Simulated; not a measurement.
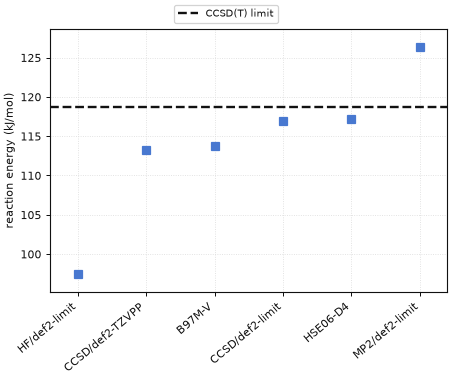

Electronic reaction energy of C₂H₁₀AlNSi (C[SiH](N)[CH2][AlH2]) + CH₄O (CO) → C₂H₇AlO (CO[CH2][AlH2]) + CH₇NSi (C[SiH2]N) (SMILES in brackets) at several levels (functionals in def2-TZVPP unless a basis is named), isolated molecules at PBE0-D4 triple-zeta geometries, minima by their frequencies, no zero-point or thermal terms. The line is frozen-core CCSD(T) at the basis limit (MP2 extrapolated from triple and quadruple zeta, plus CCSD(T) less MP2 in a smaller set). The distance of CCSD/def2-TZVPP to the limit includes basis error.

### What range do the values span, the line included?

From 97.4 kJ/mol (HF/def2-limit) to 126.3 kJ/mol (MP2/def2-limit).

### What do zero-point energy and temperature add?

Zero-point change −3.7 kJ/mol; at 298.15 K and 1 bar the CCSD(T) limit plus thermal terms gives an enthalpy of reaction of 113.2 and a free energy of 115.7 kJ/mol (harmonic PBE0-D4 modes, ideal gas).

Known limits of this run: one conformer of each flexible molecule.
